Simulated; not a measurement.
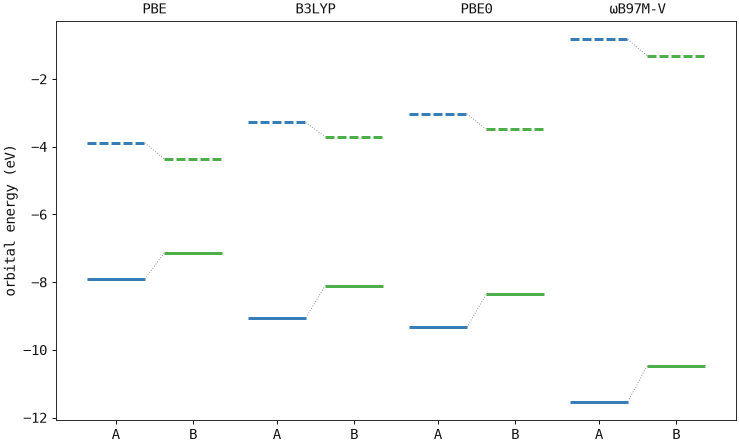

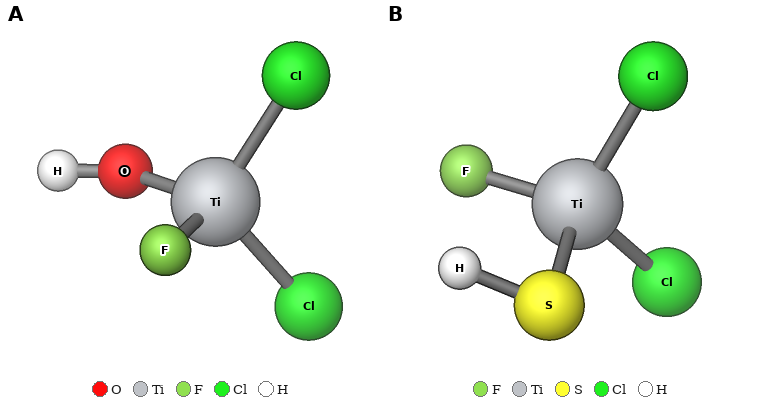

One change: A, TiHOCl₂F (SMILES [OH][Ti]([F])([Cl])[Cl]), becomes B, TiHSCl₂F (SMILES [F][Ti]([SH])([Cl])[Cl]). OH on Ti is replaced by SH. HOMO (solid) and LUMO (dashed) computed in def2-TZVPP at PBE0-D4/def2-TZVP geometries, both minima by their frequencies, gas phase.

Question: What does the change do to HOMO and LUMO?

Answer: PBE: the HOMO rises by 0.77 eV, the LUMO falls by 0.47 eV, and the separation goes from 4.03 to 2.78 eV. B3LYP: the HOMO rises by 0.95 eV, the LUMO falls by 0.42 eV, and the separation goes from 5.77 to 4.40 eV. PBE0: the HOMO rises by 0.97 eV, the LUMO falls by 0.45 eV, and the separation goes from 6.30 to 4.88 eV. ωB97M-V: the HOMO rises by 1.06 eV, the LUMO falls by 0.48 eV, and the separation goes from 10.70 to 9.15 eV.

Question: Do the functionals agree on the effect?

Answer: They agree on the direction for both levels; the HOMO shift lies between 0.77 and 1.06 eV and the LUMO shift between −0.48 and −0.42 eV, while the separations themselves differ by up to 6.7 eV between functionals.
